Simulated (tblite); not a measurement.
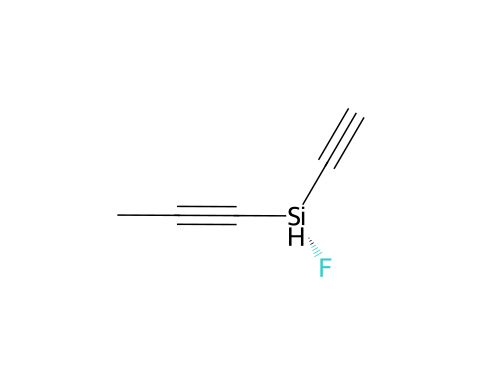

Figure made from data computed with tblite.

A structural formula.

Question: Write the SMILES.

Answer: C#C[Si@H](F)C#CC

Question: Give the formula, hydrogens included.

Answer: C5H5FSi.

Question: An optimisation with GFN2-xTB gave a structure of which point group?

Answer: C1.

The GFN2-xTB harmonic vibrations run behind this (12 atoms in its input) took 0.53 s on one thread of Arm Neoverse N1, with a peak memory of 0.18 GiB. The host was shared, so the time is rough.
